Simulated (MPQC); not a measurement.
**UHF/6-31+G(d) (spherical functions) run of SiH3O (SMILES O[SiH2])**

Aim: the vertical ionisation energy of SiH3O at UHF/6-31+G* (spherical functions), from 2 runs. 

The results are computed with MPQC 2.3.1.

6 further runs of the same task are left out: 2 that didn't finish, 4 set aside as unsound or not needed.

## 1. Starting point

SiH3O has 5 atoms, charge 0, and is taken as a doublet. As SMILES, `O[SiH2]`. The shape is that of a GFN2-xTB optimisation. This is one conformer, not always the lowest.

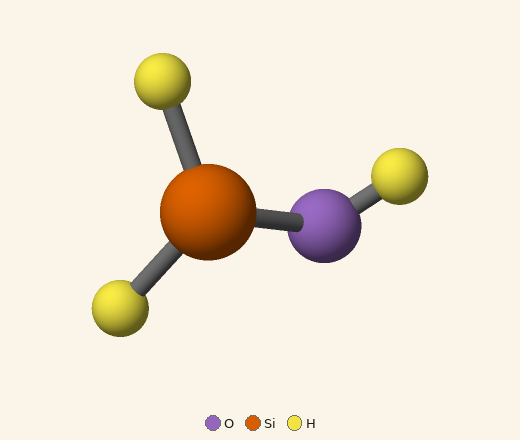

The structure, seen from a chosen angle (oxygen purple, silicon orange, hydrogen yellow).

## 2. Energy and gradient at UHF/6-31+G(d) (spherical functions)

The input, mol.in:

```
% H3OSi
molecule<Molecule>: (
  symmetry = auto
  unit = angstrom
  { atoms geometry } = {
    O  [ 0.557310      -0.433760       0.798460 ]
    Si [ 0.001930       0.341950      -0.533940 ]
    H  [ 0.725690      -1.370660       0.814800 ]
    H  [ -1.244820      -0.253580      -1.000760 ]
    H  [ -0.040110       1.716040      -0.078560 ]
  }
)
basis<GaussianBasisSet>: (
  name = "6-31+G*"
  molecule = $:molecule
  puream = yes
)
mpqc: (
  checkpoint = no
  savestate = no
  restart = no
  do_energy = yes
  do_gradient = yes
  optimize = no
  mole<UHF>: (
    molecule = $:molecule
    basis = $:basis
    total_charge = 0
    multiplicity = 2
    memory = 1000000000
    print_evals = yes
    print_npa = yes
    maxiter = 80
    guess_wavefunction<UHF>: (
      molecule = $:molecule
      total_charge = 0
      multiplicity = 2
      memory = 1000000000
      value_accuracy = 1e-3
      basis<GaussianBasisSet>: (
        name = "STO-3G"
        molecule = $:molecule
      )
    )
  )
)
```

Launch:

```sh
$ mpqc mol.in > mol.out
```

The log of the run, cut to the lines that bear on the results:

```text
MPQC: Massively Parallel Quantum Chemistry
[...]
      USCF::init: total charge = 0
[...]
      iter     1 energy = -360.5670342849 delta = 5.23268e-01
[...]
  <S^2>      = 0.752845
  total scf energy = -365.5095601552
[...]
Value of the MolecularEnergy: -365.5095601552
  Gradient of the MolecularEnergy:
      1   -0.0063189572
      2    0.0162340408
      3   -0.0099478662
      4   -0.0119627317
      5    0.0020392179
      6    0.0052376015
      7    0.0016730020
      8   -0.0066884311
      9    0.0007009443
     10    0.0096346684
     11   -0.0010121919
     12    0.0019080662
[...]
      symmetry = c1
[...]
      nbasis = 46
[...]
    nalpha = 13
    nbeta = 12
[...]
```

Wall time 3.6 s (1 thread of Intel Xeon at 2.50GHz (Skylake/Cascade Lake), shared host).

## 3. The singlet cation, same level

The input, input.in:

```
% emacs should use -*- KeyVal -*- mode
molecule<Molecule>: (
  symmetry = auto
  unit = angstrom
  { atoms geometry } = {
    O  [ 0.557310      -0.433760       0.798460 ]
    Si [ 0.001930       0.341950      -0.533940 ]
    H  [ 0.725690      -1.370660       0.814800 ]
    H  [ -1.244820      -0.253580      -1.000760 ]
    H  [ -0.040110       1.716040      -0.078560 ]
  }
)
basis<GaussianBasisSet>: (
  name = "6-31+G*"
  molecule = $:molecule
  puream = yes
)
mpqc: (
  checkpoint = no
  savestate = no
  restart = no
  do_energy = yes
  do_gradient = yes
  optimize = no
  mole<UHF>: (
    molecule = $:molecule
    basis = $:basis
    total_charge = 1
    multiplicity = 1
    memory = 1000000000
    print_evals = yes
    print_npa = yes
    maxiter = 80
    guess_wavefunction<UHF>: (
      molecule = $:molecule
      total_charge = 1
      multiplicity = 1
      memory = 1000000000
      value_accuracy = 1e-3
      basis<GaussianBasisSet>: (
        name = "STO-3G"
        molecule = $:molecule
      )
    )
  )
)
```

Launch:

```sh
$ mpqc -o input.out input.in
```

The log of the run, cut to the lines that bear on the results:

```text
MPQC: Massively Parallel Quantum Chemistry
[...]
      USCF::init: total charge = 1
[...]
      iter     1 energy = -360.3625069239 delta = 5.08483e-01
[...]
  <S^2>      = -0.000000
  total scf energy = -365.2166989384
[...]
Value of the MolecularEnergy: -365.2166989384
  Gradient of the MolecularEnergy:
      1   -0.0067935093
      2   -0.0102697464
      3    0.0539489979
      4    0.0309662606
      5    0.0097154065
      6   -0.0908592155
      7    0.0012876671
      8    0.0051400754
      9   -0.0084337937
     10   -0.0116591586
     11    0.0059479983
     12    0.0249926618
[...]
      symmetry = c1
[...]
      nbasis = 46
[...]
    nalpha = 12
    nbeta = 12
[...]
```

Wall time 3.6 s (1 thread of Intel Xeon at 2.50GHz (Skylake/Cascade Lake), shared host).

## 4. What came out

Level: UHF/6-31+G* (spherical functions).

| quantity | value |
| --- | --- |
| doublet SiH3O: total energy | -365.50956 Eh |
| doublet SiH3O: ⟨S²⟩ | 0.753 |
| doublet SiH3O: largest force on an atom | 1.032 eV/Å |
| singlet cation: total energy | -365.21670 Eh |
| singlet cation: largest force on an atom | 4.961 eV/Å |
| vertical ionisation energy (to the singlet cation) | 7.969 eV |

What this shows: Removing an electron at fixed nuclei costs 7.97 eV (769 kJ/mol). The largest force (doublet SiH3O) is 1.03 eV/Å: the shape isn't a stationary point for this species at this level. Only the singlet of the ionised species was computed; a triplet could lie lower.
